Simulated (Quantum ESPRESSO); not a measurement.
# The (110) face of zinc-blende ZnS (10-atom slab): surface electronic structure, part 2 of 4

Aim: the bands that angle-resolved photoemission would see on the (110) face of zinc-blende ZnS (10-atom slab), and the vacuum level.

Quantum ESPRESSO 7.5; DFT, PBEsol, plane waves, ultrasoft GBRV pseudopotentials, scalar-relativistic.

So far: Set-up; Relaxation.

## (3) Self-consistent run

The self-consistent run comes first.

The input, scf.in:

```
&control
  calculation = 'scf'
  prefix = 'pes'
  outdir = './tmp'
  pseudo_dir = './pp'
  tprnfor = .true.
/
&system
  ibrav = 0
  nat = 10
  ntyp = 2
  ecutwfc = 40.0
  ecutrho = 200.0
  occupations = 'smearing'
  nbnd = 78
  smearing = 'fd'
  degauss = 0.00147
/
&electrons
  conv_thr = 6e-08
  mixing_beta = 0.3
  electron_maxstep = 120
  mixing_mode = 'local-TF'
/
ATOMIC_SPECIES
S 32.0600 s_pbesol_v1.4.uspp.F.UPF
Zn 65.3800 zn_pbesol_v1.uspp.F.UPF
CELL_PARAMETERS angstrom
 3.824740460 0.000000000 0.000000000
 0.000000000 5.409001500 0.000000000
 0.000000000 0.000000000 21.949481740
ATOMIC_POSITIONS crystal
S 0.500000000 0.259494120 0.676596890
Zn 0.000000000 0.064948620 0.651319580
Zn 0.500000000 0.493274230 0.588773520
S 1.000000000 0.741510200 0.585040570
Zn 0.000000000 0.000000000 0.500000000
S 0.500000000 0.250000000 0.500000000
Zn 0.500000000 0.493274230 0.411226480
S 1.000000000 0.741510200 0.414959430
Zn 0.000000000 0.064948620 0.348680420
S 0.500000000 0.259494120 0.323403110
K_POINTS automatic
8 6 1 0 0 0
```

Started as:

```bash
$ OMP_NUM_THREADS=1 mpirun -n 4 pw.x -nk 4 -in scf.in > scf.out
```

The log of the run:

```text
[banner, memory and clock lines left out]
Program PWSCF v.7.5 starts

          URL

     Message from routine setup:
     using ibrav=0 with symmetry is DISCOURAGED, use correct ibrav instead

     G-vector sticks info

     bravais-lattice index     =            0
     lattice parameter (alat)  =       7.2277  a.u.
     unit-cell volume          =    3064.3611 (a.u.)^3
     number of atoms/cell      =           10
     number of atomic types    =            2
     number of electrons       =       130.00
     number of Kohn-Sham states=           78
     kinetic-energy cutoff     =      40.0000  Ry
     charge density cutoff     =     200.0000  Ry
     scf convergence threshold =      6.0E-08
     mixing beta               =       0.3000
     number of iterations used =            8  local-TF  mixing
     Exchange-correlation= SLA  PW   PSX  PSC
                           (   1   4  10   8   0   0   0)

     celldm(1)=   7.227712  celldm(2)=   0.000000  celldm(3)=   0.000000
     celldm(4)=   0.000000  celldm(5)=   0.000000  celldm(6)=   0.000000

     crystal axes: (cart. coord. in units of alat)
               a(1) = (   1.000000   0.000000   0.000000 )
               a(2) = (   0.000000   1.414214   0.000000 )
               a(3) = (   0.000000   0.000000   5.738816 )

     reciprocal axes: (cart. coord. in units 2 pi/alat)
               b(1) = (  1.000000  0.000000  0.000000 )
               b(2) = (  0.000000  0.707107  0.000000 )
               b(3) = (  0.000000  0.000000  0.174252 )

     PseudoPot. # 1 for S  read from file:
     ./pp/s_pbesol_v1.4.uspp.F.UPF
     Pseudo is Ultrasoft + core correction, Zval =  6.0
     Generated by new atomic code, or converted to UPF format
     Using radial grid of  907 points,  6 beta functions with:
                l(1) =   0
                l(2) =   0
                l(3) =   1
                l(4) =   1
                l(5) =   2
                l(6) =   2
     Q(r) pseudized with  8 coefficients,  rinner =    1.300   1.300   1.300
                                                       1.300   1.300

     PseudoPot. # 2 for Zn read from file:
     ./pp/zn_pbesol_v1.uspp.F.UPF
     Pseudo is Ultrasoft, Zval = 20.0
     Generated by new atomic code, or converted to UPF format
     Using radial grid of  943 points,  6 beta functions with:
                l(1) =   0
                l(2) =   0
                l(3) =   1
                l(4) =   1
                l(5) =   2
                l(6) =   2
     Q(r) pseudized with  8 coefficients,  rinner =    1.100   1.100   1.100
                                                       1.100   1.100

     atomic species   valence    mass     pseudopotential
     S                 6.00    32.06000     S ( 1.00)
     Zn               20.00    65.38000     Zn( 1.00)

      4 Sym. Ops. (no inversion) found

   Cartesian axes

     site n.     atom                  positions (alat units)
         1        S      tau(   1) = (   0.5000000   0.3669802   3.8828651  )
         2        Zn     tau(   2) = (   0.0000000   0.0918512   3.7378032  )
         3        Zn     tau(   3) = (   0.5000000   0.6975953   3.3788629  )
         4        S      tau(   4) = (   1.0000000   1.0486541   3.3574402  )
         5        Zn     tau(   5) = (   0.0000000   0.0000000   2.8694080  )
         6        S      tau(   6) = (   0.5000000   0.3535535   2.8694080  )
         7        Zn     tau(   7) = (   0.5000000   0.6975953   2.3599531  )
         8        S      tau(   8) = (   1.0000000   1.0486541   2.3813758  )
         9        Zn     tau(   9) = (   0.0000000   0.0918512   2.0010128  )
        10        S      tau(  10) = (   0.5000000   0.3669802   1.8559509  )

     number of k points=    20  Fermi-Dirac smearing, width (Ry)=  0.0015
                       cart. coord. in units 2pi/alat
        k(    1) = (   0.0000000   0.0000000   0.0000000), wk =   0.0416667
        k(    2) = (   0.0000000   0.1178511   0.0000000), wk =   0.0833333
        k(    3) = (   0.0000000   0.2357022   0.0000000), wk =   0.0833333
        k(    4) = (   0.0000000  -0.3535533   0.0000000), wk =   0.0416667
        k(    5) = (   0.1250000   0.0000000   0.0000000), wk =   0.0833333
        k(    6) = (   0.1250000   0.1178511   0.0000000), wk =   0.1666667
        k(    7) = (   0.1250000   0.2357022   0.0000000), wk =   0.1666667
        k(    8) = (   0.1250000  -0.3535533   0.0000000), wk =   0.0833333
        k(    9) = (   0.2500000   0.0000000   0.0000000), wk =   0.0833333
        k(   10) = (   0.2500000   0.1178511   0.0000000), wk =   0.1666667
        k(   11) = (   0.2500000   0.2357022   0.0000000), wk =   0.1666667
        k(   12) = (   0.2500000  -0.3535533   0.0000000), wk =   0.0833333
        k(   13) = (   0.3750000   0.0000000   0.0000000), wk =   0.0833333
        k(   14) = (   0.3750000   0.1178511   0.0000000), wk =   0.1666667
        k(   15) = (   0.3750000   0.2357022   0.0000000), wk =   0.1666667
        k(   16) = (   0.3750000  -0.3535533   0.0000000), wk =   0.0833333
        k(   17) = (  -0.5000000   0.0000000   0.0000000), wk =   0.0416667
        k(   18) = (  -0.5000000   0.1178511   0.0000000), wk =   0.0833333
        k(   19) = (  -0.5000000   0.2357022   0.0000000), wk =   0.0833333
        k(   20) = (  -0.5000000  -0.3535533   0.0000000), wk =   0.0416667

     Dense  grid:   146209 G-vectors     FFT dimensions: (  36,  48, 192)

     Smooth grid:   104855 G-vectors     FFT dimensions: (  30,  45, 180)

     Initial potential from superposition of free atoms

     starting charge     129.9992, renormalised to     130.0000

     negative rho (up, down):  1.172E-03 0.000E+00
     Starting wfcs are   85 randomized atomic wfcs

     per-process dynamical memory:   198.3 Mb

     Self-consistent Calculation

     iteration #  1     ecut=    40.00 Ry     beta= 0.30
     Davidson diagonalization with overlap
     ethr =  1.00E-02,  avg # of iterations =  4.8

     Threshold (ethr) on eigenvalues was too large:
     Diagonalizing with lowered threshold

     Davidson diagonalization with overlap
     ethr =  4.49E-04,  avg # of iterations =  5.8

     negative rho (up, down):  7.841E-04 0.000E+00

     total energy              =   -2426.84364596 Ry
     estimated scf accuracy    <       0.58863508 Ry

     iteration #  2     ecut=    40.00 Ry     beta= 0.30
     Davidson diagonalization with overlap
     ethr =  4.53E-04,  avg # of iterations =  1.2

     negative rho (up, down):  4.088E-04 0.000E+00

     total energy              =   -2426.69460677 Ry
     estimated scf accuracy    <       0.32682969 Ry

[...]
ethr =  1.97E-10,  avg # of iterations =  2.0

     negative rho (up, down):  1.172E-03 0.000E+00

     End of self-consistent calculation

          k = 0.0000 0.0000 0.0000 ( 13121 PWs)   bands (ev):

  -125.2423-125.2423-125.2126-125.0967-125.0967 -79.6531 -79.6531 -79.5538
   -79.5417 -79.5417 -79.5371 -79.5344 -79.5169 -79.5169 -79.4432 -79.4432
   -79.4239 -79.4239 -79.4114 -79.4113 -13.6344 -13.1864 -12.6128 -12.3442
   -12.3196  -7.1078  -7.0238  -7.0106  -7.0033  -6.9189  -6.9030  -6.8582
    -6.8276  -6.7788  -6.7237  -6.6644  -6.6221  -6.6133  -6.5523  -6.5467
    -6.5217  -6.5036  -6.5027  -6.4628  -6.4620  -6.3880  -6.3609  -6.3522
    -6.2233  -6.1447  -5.1123  -4.6345  -4.0817  -3.7600  -2.9269  -2.8327
    -2.7274  -2.2584  -2.1969  -1.7556  -1.3830  -0.8755  -0.7806  -0.7761
    -0.5818   1.8028   2.7643   2.8032   3.5350   3.5485   4.1118   4.6552
     4.8589   5.2944   5.4523   5.7263   5.8687   5.8743

          k = 0.0000 0.1179 0.0000 ( 13119 PWs)   bands (ev):

  -125.2423-125.2423-125.2126-125.0967-125.0967 -79.6531 -79.6531 -79.5538
   -79.5417 -79.5417 -79.5371 -79.5344 -79.5169 -79.5169 -79.4432 -79.4432
   -79.4239 -79.4239 -79.4114 -79.4113 -13.5677 -13.1453 -12.6426 -12.4000
   -12.3627  -7.1106  -7.0084  -6.9998  -6.9982  -6.9027  -6.9011  -6.8633
    -6.8298  -6.7745  -6.7046  -6.7035  -6.6484  -6.6274  -6.5383  -6.5317
    -6.5303  -6.4988  -6.4974  -6.4645  -6.4631  -6.3800  -6.3700  -6.3509
    -6.2363  -6.2142  -4.9989  -4.9838  -4.2370  -3.3979  -2.8963  -2.8612
    -2.6040  -2.1073  -2.0241  -1.6925  -1.3768  -0.9741  -0.8758  -0.8194
    -0.7598   2.2077   2.7472   2.9156   3.3874   3.5436   4.0562   4.4432
     4.9101   5.3896   5.4149   5.9908   6.0518   6.0981

          k = 0.0000 0.2357 0.0000 ( 13112 PWs)   bands (ev):

  -125.2423-125.2423-125.2126-125.0967-125.0967 -79.6531 -79.6531 -79.5538
[...]
4.7897   5.6085   5.6224   5.8929   6.2245   6.4158

          k = 0.0000-0.3536 0.0000 ( 13068 PWs)   bands (ev):

  -125.2423-125.2423-125.2126-125.0967-125.0967 -79.6531 -79.6531 -79.5538
[...]
4.7377   5.7107   5.7728   6.1868   6.2491   6.2915

          k = 0.1250 0.0000 0.0000 ( 13131 PWs)   bands (ev):

  -125.2423-125.2423-125.2126-125.0967-125.0967 -79.6531 -79.6531 -79.5538
[...]
4.8292   5.1792   5.2683   5.5102   5.7581   6.0967

          k = 0.1250 0.1179 0.0000 ( 13114 PWs)   bands (ev):

  -125.2423-125.2423-125.2126-125.0967-125.0967 -79.6531 -79.6531 -79.5538
[...]
5.0420   5.3618   5.4678   5.7683   5.9358   5.9925

          k = 0.1250 0.2357 0.0000 ( 13083 PWs)   bands (ev):

  -125.2423-125.2423-125.2126-125.0967-125.0967 -79.6531 -79.6531 -79.5538
[...]
5.0289   5.6828   5.7120   5.9490   6.0866   6.2338

          k = 0.1250-0.3536 0.0000 ( 13066 PWs)   bands (ev):

  -125.2423-125.2423-125.2126-125.0967-125.0967 -79.6531 -79.6531 -79.5538
[...]
4.9122   5.6775   5.8369   5.9734   6.1335   6.2986

          k = 0.2500 0.0000 0.0000 ( 13071 PWs)   bands (ev):

  -125.2423-125.2423-125.2126-125.0967-125.0967 -79.6531 -79.6531 -79.5538
[...]
5.0020   5.3784   5.4706   5.7419   5.9836   6.2969

          k = 0.2500 0.1179 0.0000 ( 13066 PWs)   bands (ev):

  -125.2423-125.2423-125.2126-125.0967-125.0967 -79.6531 -79.6531 -79.5538
[...]
5.0621   5.4085   5.6828   5.9155   6.1196   6.4002

          k = 0.2500 0.2357 0.0000 ( 13088 PWs)   bands (ev):

  -125.2423-125.2423-125.2126-125.0967-125.0967 -79.6531 -79.6531 -79.5538
[...]
5.5377   5.7450   5.9643   6.1961   6.2555   6.3410

          k = 0.2500-0.3536 0.0000 ( 13082 PWs)   bands (ev):

  -125.2423-125.2423-125.2126-125.0967-125.0967 -79.6531 -79.6531 -79.5538
[...]
5.5134   5.7092   6.0503   6.2549   6.5212   6.5908

          k = 0.3750 0.0000 0.0000 ( 13068 PWs)   bands (ev):

  -125.2423-125.2423-125.2126-125.0967-125.0967 -79.6531 -79.6531 -79.5538
[...]
4.8409   5.1213   5.6941   6.3088   6.3922   6.5498

          k = 0.3750 0.1179 0.0000 ( 13095 PWs)   bands (ev):

  -125.2423-125.2423-125.2126-125.0967-125.0967 -79.6531 -79.6531 -79.5538
[...]
4.8090   5.3414   6.0818   6.4520   6.4742   6.6910

          k = 0.3750 0.2357 0.0000 ( 13080 PWs)   bands (ev):

  -125.2423-125.2423-125.2126-125.0967-125.0967 -79.6531 -79.6531 -79.5538
[...]
5.2565   5.9030   6.3436   6.4171   6.6934   6.7059

          k = 0.3750-0.3536 0.0000 ( 13126 PWs)   bands (ev):

  -125.2423-125.2423-125.2126-125.0967-125.0967 -79.6531 -79.6531 -79.5538
[...]
5.6292   5.8096   6.1836   6.3578   6.4358   6.6129

          k =-0.5000 0.0000 0.0000 ( 13082 PWs)   bands (ev):

  -125.2423-125.2423-125.2126-125.0967-125.0967 -79.6531 -79.6531 -79.5538
[...]
4.5531   5.1369   5.9593   6.0026   6.4518   6.8276

          k =-0.5000 0.1179 0.0000 ( 13076 PWs)   bands (ev):

  -125.2423-125.2423-125.2126-125.0967-125.0967 -79.6531 -79.6531 -79.5538
[...]
4.3719   5.4886   6.1556   6.1737   6.9458   7.2481

          k =-0.5000 0.2357 0.0000 ( 13080 PWs)   bands (ev):

  -125.2423-125.2423-125.2126-125.0967-125.0967 -79.6531 -79.6531 -79.5538
[...]
4.8506   6.0370   6.0920   6.5941   7.0427   7.3499

          k =-0.5000-0.3536 0.0000 ( 13164 PWs)   bands (ev):

  -125.2423-125.2423-125.2126-125.0967-125.0967 -79.6531 -79.6531 -79.5538
   -79.5417 -79.5417 -79.5371 -79.5344 -79.5170 -79.5170 -79.4432 -79.4432
   -79.4239 -79.4239 -79.4114 -79.4113 -12.8360 -12.6532 -12.6231 -12.1248
   -12.0869  -6.9305  -6.8577  -6.8556  -6.8342  -6.8091  -6.7783  -6.7606
    -6.7548  -6.7496  -6.7386  -6.6269  -6.5732  -6.5397  -6.5383  -6.4925
    -6.4823  -6.4564  -6.4440  -6.3628  -6.3584  -6.2724  -6.2464  -6.1963
    -6.1210  -6.0832  -5.9447  -5.6123  -5.2836  -5.1715  -4.6715  -3.2171
    -3.2148  -2.9004  -2.7542  -2.0983  -2.0172  -2.0130  -1.7508  -1.2932
    -1.1825   2.7466   3.4817   3.5652   4.3379   4.3680   4.8380   4.9820
     5.3697   5.8968   6.0275   6.6002   6.7180   6.7415

     the Fermi energy is     1.3159 ev

!    total energy              =   -2426.75519964 Ry
     estimated scf accuracy    <       0.00000005 Ry
     smearing contrib. (-TS)   =      -0.00000000 Ry
     internal energy E=F+TS    =   -2426.75519964 Ry

     The total energy is F=E-TS. E is the sum of the following terms:
     one-electron contribution =   -9458.14626823 Ry
     hartree contribution      =    4727.91594997 Ry
     xc contribution           =    -250.53297847 Ry
     ewald contribution        =    2554.00809709 Ry

     convergence has been achieved in  13 iterations

     negative rho (up, down):  1.172E-03 0.000E+00

     Forces acting on atoms (cartesian axes, Ry/au):

     atom    1 type  1   force =     0.00000000   -0.00032836    0.00084921
     atom    2 type  2   force =     0.00000000   -0.00028594   -0.00083432
     atom    3 type  2   force =     0.00000000    0.00142900    0.00047680
     atom    4 type  1   force =     0.00000000    0.00125586    0.00146779
     atom    5 type  2   force =     0.00000000   -0.00196609    0.00000000
     atom    6 type  1   force =     0.00000000   -0.00217504    0.00000000
     atom    7 type  2   force =     0.00000000    0.00142900   -0.00047680
     atom    8 type  1   force =     0.00000000    0.00125586   -0.00146779
     atom    9 type  2   force =     0.00000000   -0.00028594    0.00083432
     atom   10 type  1   force =     0.00000000   -0.00032836   -0.00084921

     Total force =     0.004880     Total SCF correction =     0.000661
     SCF correction compared to forces is large: reduce conv_thr to get better values

     XML data file, charge density, pseudopotentials, collected wavefunctions

                                        0.00s GPU  (     335 calls)
```

It took 2 min on 4 MPI ranks of Intel Xeon 6975P-C (Granite Rapids), shared host.

This step gave:

```yaml
free_energy: -33017.6865 eV
fermi_energy: 1.316 eV
gap_on_the_k_mesh: 2.385 eV
```

## (4) Planar potential and vacuum level

pp.x writes the bare plus Hartree potential and average.x takes its planar mean, whose flat part in the vacuum is the vacuum level.

The input, pp.in:

```
&inputpp
  prefix = 'pes'
  outdir = './tmp'
  filplot = 'v.dat'
  plot_num = 11
/
```

The input, average.in:

```
1
v.dat
1.0
400
3
3.779
```

Started as:

```bash
$ OMP_NUM_THREADS=1 pp.x -in pp.in > pp.out
$ OMP_NUM_THREADS=1 average.x < average.in > average.out
```

The log of the run:

```text
[banner, memory and clock lines left out]
Program POST-PROC v.7.5 starts

          URL

     ./tmp/pes.save/

     IMPORTANT: XC functional enforced from input :
     Exchange-correlation= PBESOL
                           (   1   4  10   8   0   0   0)
     Any further DFT definition will be discarded
     Please, verify this is what you really want

     G-vector sticks info

     negative rho (up, down):  1.172E-03 0.000E+00

     Calling punch_plot, plot_num =  11
     Writing data to file  v.dat
     Message from routine chdens:
     namelist plot not found or invalid, exiting
```

Wall time 3.9 s (1 MPI rank).

Numbers from this step:

```yaml
ionisation_potential_upper_face: 6.089 eV
upper_vacuum_level_less_the_lowest_empty_level_kohn_sham_affinity: 3.705 eV
ionisation_potential_lower_face: 6.089 eV
```

The planar mean, electrostatic potential oscillates, so the rows of the table below give means over windows of 1.81 Å about each position, cut where the curve ends. Its maxima inside the range that stand out by 2 % of the span (Å: eV): 8.2: -0.885, 10.0: 1.50, 11.9: 1.50, 13.7: -0.885. Its minima: 7.3: -5.93, 9.1: -8.29, 11.0: -7.98, 12.9: -8.29, 14.7: -5.93.

From the valence-band maximum. Table of planar mean, electrostatic potential by z; means over each step:

```csv
z (Å),"planar mean, electrostatic potential (eV)"
0.91,6.09
2.71,6.09
4.52,6.06
6.33,1.91
8.14,-3.85
9.95,-2.95
11.76,-2.94
13.57,-4.13
15.38,0.440
17.20,6.03
19.00,6.09
20.81,6.09
```

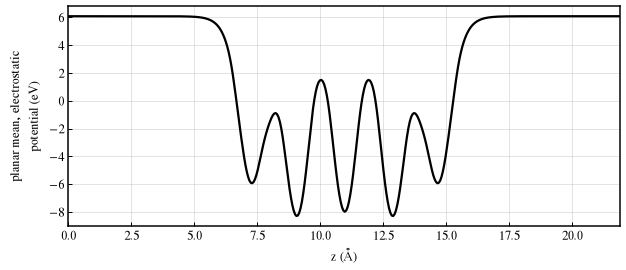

Planar mean, electrostatic potential against z.

(Part 2 of 4 ends here.)

[Logs are printed without paths, hosts, clocks, repeated set-up lines and the standing remarks that a program may print on its own settings, such as how far it seeks lower states.]

[Hosts, paths, dates, database ids (printed as entryN), source tags and the programs' standing remarks are cut or masked in the printed files.]

[Maps of the electrostatic potential energy from the unnamed code leave out the sawtooth potential of an applied field or a dipole correction, so their vacuum need not be flat; work functions include it.]
